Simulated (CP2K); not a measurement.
# CHBrF2 (bromodifluoromethane): MNDOD

What is the vertical electron affinity of CHBrF2 (bromodifluoromethane) at MNDOD? 

The calculation is run with CP2K 2026.2.

2 further runs of the same task are left out: 2 set aside as unsound or not needed.

## Step 1: Starting point

CHBrF2 has 5 atoms, charge 0, and is taken as a singlet. As SMILES, `FC(F)Br`. The coordinates come from a GFN2-xTB relaxation.

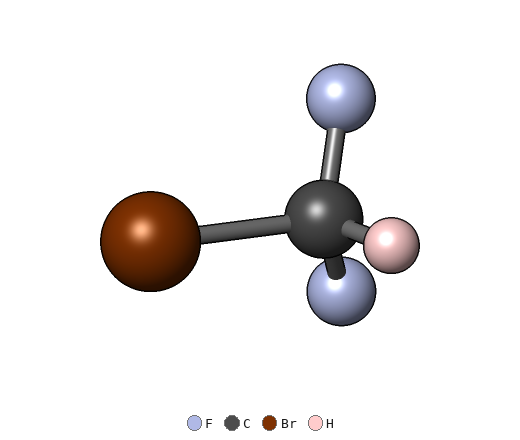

The structure, seen from a chosen angle (fluorine light blue, carbon dark grey, bromine brown, hydrogen pink).

## Step 2: Energy and gradient at MNDOD

Input file molecule.pdb:

```
HETATM    1 F    MOL A   1       0.173  -0.624   1.197  1.00  0.00           F
HETATM    2 C    MOL A   1       0.143   0.023   0.035  1.00  0.00           C
HETATM    3 F    MOL A   1       0.704  -0.753  -0.887  1.00  0.00           F
HETATM    4 Br   MOL A   1      -1.710   0.382  -0.460  1.00  0.00          BR
HETATM    5 H    MOL A   1       0.691   0.972   0.115  1.00  0.00           H
END
```

Input file mol.inp:

```
&GLOBAL
    PROJECT_NAME mol
    RUN_TYPE ENERGY_FORCE
    PRINT_LEVEL MEDIUM
&END

&FORCE_EVAL
    METHOD QS
    &DFT
        &QS
            METHOD MNDOD
            EPS_DEFAULT 1.0E-10
            &SE
                &COULOMB
                    CUTOFF [angstrom] 50
                    RC_RANGE [angstrom] 0
                &END
                &EXCHANGE
                    CUTOFF [angstrom] 50
                    RC_RANGE [angstrom] 0
                &END
            &END
        &END
        &POISSON
            PERIODIC NONE
            POISSON_SOLVER ANALYTIC
        &END
        &SCF
            SCF_GUESS ATOMIC
            EPS_SCF 1.0E-06
            MAX_SCF 50
            &OT
                MINIMIZER DIIS
                PRECONDITIONER FULL_ALL
            &END
            &OUTER_SCF
                EPS_SCF 1.0E-06
                MAX_SCF 8
            &END
        &END
        &PRINT
            &MOMENTS
                PERIODIC F
                REFERENCE COM
                MAX_MOMENT 1
            &END
            &MO_CUBES
                NLUMO 5
                NHOMO -1
                WRITE_CUBE F
            &END
            &HIRSHFELD OFF
            &END
        &END
    &END
    &SUBSYS
        &CELL
            ABC 10.4 9.7 10.1
            PERIODIC NONE
        &END
        &TOPOLOGY
            COORD_FILE_NAME molecule.pdb
            COORD_FILE_FORMAT PDB
            CONN_FILE_FORMAT OFF
            &CENTER_COORDINATES
            &END
        &END
    &END
    &PRINT
        &FORCES ON
        &END
    &END
&END
```

Run with:

```console
$ OMP_NUM_THREADS=1 cp2k.psmp -i mol.inp > mol.out 2>&1
```

Output (excerpt; [...] marks lines left out):

```text
CP2K| version string:                                       CP2K version 2026.2
[...]
 GLOBAL| Method name                                                        CP2K
[...]
 GLOBAL| Run type                                                   ENERGY_FORCE
[...]
                             - Atoms:                                          5
[...]
                             - Spherical basis functions:                     22
[...]
 Number of electrons:                                                         26
[...]
     1 OT DIIS     0.15E+00    0.0     0.31394957       -46.1498584178 -4.61E+01
[...]
     8 OT DIIS     0.15E+00    0.0     0.00000085       -49.6259354482 -9.56E-10
  *** SCF run converged in     8 steps ***
  Core-core repulsion energy [eV]:                           1648.67841035638776
  Core Hamiltonian energy [eV]:                             -2260.18947901532920
  Two-electron integral energy [eV]:                        -1477.75862012657080
  Electronic energy [eV]:                                   -2999.06878907861437
  Total energy [eV]:                                        -1350.39037872222661
  Atomic reference energy [eV]:                              1345.88285059026316
  Heat of formation [kcal/mol]:                              -103.94607632640437
[...]
 SE_DIPOLE| Moment [Debye]         -0.78625220      -1.53096093      -0.10222396
 SE_DIPOLE| Derivative [a.u.]       0.00000000       0.00000000       0.00000000
 *** WARNING in qs_scf_post_se.F:140 :: Printing of MO cube files not ***
 *** implemented for Semi-Empirical method.                           ***
 ENERGY| Total FORCE_EVAL ( QS ) energy [hartree]            -49.625935448264570
 FORCES| Atomic forces [hartree/bohr]
 FORCES|   Atom     x               y               z               |f|
 FORCES|      1 -3.04553888E-03 -1.58060063E-02  2.27139984E-02   2.78393762E-02
 FORCES|      2 -1.07063543E-02  8.16143535E-03 -2.25827151E-03   1.36504520E-02
 FORCES|      3  8.30452256E-03 -1.94236186E-02 -2.03741458E-02   2.93487286E-02
 FORCES|      4 -2.29545496E-03  5.88175067E-04 -5.63473626E-04   2.43568592E-03
 FORCES|      5  7.74282561E-03  2.64800145E-02  4.81892463E-04   2.75930198E-02
 FORCES| Sum     2.22044605E-16 -1.11022302E-16  3.33066907E-16
 FORCES| Total atomic force                                       4.15407418E-16
[...]
```

Run time: 1.9 s. Hardware: 1 thread of AMD EPYC 7R43 (Zen 3), shared host; peak memory 0.18 GiB.

## Step 3: The doublet anion

molecule.pdb is that of step 2.

Input file qs.inp:

```
&GLOBAL
 PROJECT qs
 RUN_TYPE ENERGY_FORCE
 PRINT_LEVEL MEDIUM
&END GLOBAL

&FORCE_EVAL
 METHOD Quickstep
 &DFT
  CHARGE -1
  MULTIPLICITY 2
  SPIN_POLARIZED T
  &QS
   METHOD MNDOD
   EPS_DEFAULT 1.0E-10
   &SE
    &COULOMB
     CUTOFF [angstrom] 50
     RC_RANGE [angstrom] 0
    &END COULOMB
    &EXCHANGE
     CUTOFF [angstrom] 50
     RC_RANGE [angstrom] 0
    &END EXCHANGE
   &END SE
  &END QS
  &POISSON
   PERIODIC NONE
   POISSON_SOLVER ANALYTIC
  &END POISSON
  ! SCF settings
  &SCF
   SCF_GUESS ATOMIC
   EPS_SCF 1.0E-06
   MAX_SCF 100
   ADDED_MOS 2
   &DIAGONALIZATION
    ALGORITHM STANDARD
   &END DIAGONALIZATION
   &MIXING
    METHOD DIRECT_P_MIXING
    ALPHA 0.4
   &END MIXING
  &END SCF
  &PRINT
   &MOMENTS
    PERIODIC F
    REFERENCE COM
    MAX_MOMENT 1
   &END MOMENTS
   &MO ON
    ENERGIES T
    OCCUPATION_NUMBERS T
    NDIGITS 6
    &EACH
     QS_SCF 0
    &END EACH
    ADD_LAST NUMERIC
   &END MO
   &HIRSHFELD OFF
   &END HIRSHFELD
  &END PRINT
 &END DFT
 &SUBSYS
  ! box in angstrom
  &CELL
   ABC [angstrom] 10.4 9.7 10.1
   PERIODIC NONE
  &END CELL
  &TOPOLOGY
   COORD_FILE_NAME molecule.pdb
   COORD_FILE_FORMAT PDB
   CONN_FILE_FORMAT OFF
   &CENTER_COORDINATES
   &END CENTER_COORDINATES
  &END TOPOLOGY
 &END SUBSYS
 &PRINT
  &FORCES ON
  &END FORCES
 &END PRINT
&END FORCE_EVAL
```

Run with:

```console
$ OMP_NUM_THREADS=1 cp2k.psmp qs.inp > qs.out
```

Output (excerpt; [...] marks lines left out):

```text
CP2K| version string:                                       CP2K version 2026.2
[...]
 GLOBAL| Method name                                                        CP2K
[...]
 GLOBAL| Run type                                                   ENERGY_FORCE
[...]
                             - Atoms:                                          5
[...]
                             - Spherical basis functions:                     22
[...]
 Number of electrons:                                                         14
[...]
     1 P_Mix/Diag. 0.40E+00    0.0     0.35676658       -45.8396433079 -4.58E+01
[...]
    18 DIIS/Diag.  0.30E-06    0.0     0.00000063       -49.6635026680 -5.38E-11
  *** SCF run converged in    18 steps ***
  Core-core repulsion energy [eV]:                           1648.67841035638776
  Core Hamiltonian energy [eV]:                             -2309.31995170265054
  Two-electron integral energy [eV]:                        -1381.54218682730857
  Electronic energy [eV]:                                   -3000.09104511630494
  Total energy [eV]:                                        -1351.41263475991718
  Atomic reference energy [eV]:                              1345.88285059026316
  Heat of formation [kcal/mol]:                              -127.51986244776192
[...]
 SE_DIPOLE| Moment [Debye]         -0.92520480      -0.72018866      -0.18784561
 SE_DIPOLE| Derivative [a.u.]       0.00000000       0.00000000       0.00000000
 ENERGY| Total FORCE_EVAL ( QS ) energy [hartree]            -49.663502667996127
 FORCES| Atomic forces [hartree/bohr]
 FORCES|   Atom     x               y               z               |f|
 FORCES|      1  5.10764674E-03 -2.22248795E-02  3.55394209E-02   4.22265764E-02
 FORCES|      2  3.69571316E-02  9.55059585E-03  9.84815018E-03   3.94211811E-02
 FORCES|      3  2.13638419E-02 -2.70485385E-02 -2.69300673E-02   4.37408928E-02
 FORCES|      4 -7.56631911E-02  1.72273116E-02 -2.03356844E-02   8.02199403E-02
 FORCES|      5  1.22345709E-02  2.24955105E-02  1.87818065E-03   2.56760643E-02
 FORCES| Sum     3.33066907E-16 -4.44089210E-16 -2.91433544E-16
 FORCES| Total atomic force                                       6.26962759E-16
[...]
```

It took 1.3 s on 1 thread of AMD EPYC 7R43 (Zen 3), shared host; peak memory 0.18 GiB.

## Step 4: Outcome

At MNDOD:

| quantity | value |
| --- | --- |
| singlet CHBrF2: total energy | -49.62594 Eh |
| singlet CHBrF2: dipole moment | 1.72 D |
| singlet CHBrF2: heat of formation at this unrelaxed shape | -103.9 kcal/mol |
| singlet CHBrF2: largest force on an atom | 1.509 eV/Å |
| doublet anion: total energy | -49.66350 Eh |
| doublet anion: HOMO energy (highest over α and β) | -1.31 eV |
| doublet anion: LUMO energy (lowest over α and β) | 8.53 eV |
| doublet anion: heat of formation at this unrelaxed shape | -127.5 kcal/mol |
| doublet anion: largest force on an atom | 4.125 eV/Å |
| vertical electron affinity (to the doublet anion) | 1.022 eV |

What this shows: At fixed nuclei the extra electron is bound by 1.02 eV (24 kcal/mol). The largest force (singlet CHBrF2) is 1.51 eV/Å: the shape isn't a stationary point for this species at this level. A minimal valence basis can't be trusted even for the sign of an electron affinity.
